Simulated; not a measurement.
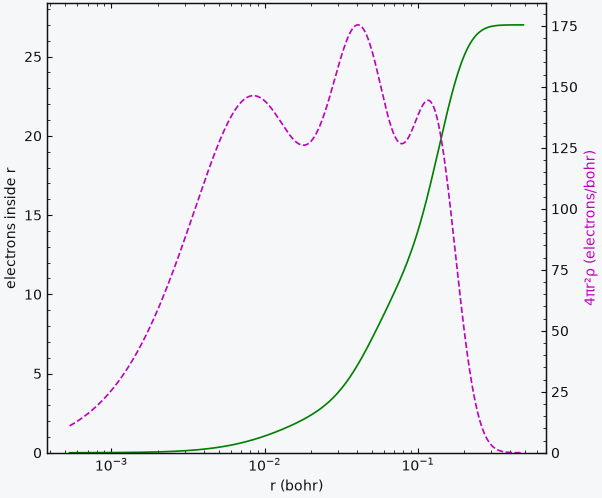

Pu⁶⁷⁺ (Z = 94, 27 electrons); electrons: [Ar] 3d9 (3d3/2: 4, 3d5/2: 5). All numbers are computed, not measured: Dirac Kohn-Sham, LB94 model potential, spin-unpolarised, spherical densities, finite nucleus (the in-house radial solver).

The plot shows the number of electrons inside radius r (solid) and the radial density 4πr²ρ (dashed).

Read the plot.

Answer. The count levels off at 27 electrons. Half of them lie within 0.0962 bohr, 90 % within 0.187 bohr and 99 % within 0.269 bohr. The radial density has minima at 0.0179 and 0.0786 bohr, where the count stands at 2.1 and 11.2; these part the shells that the density resolves.

The run behind this needed 0.07 s of wall time on one thread (processor not recorded).
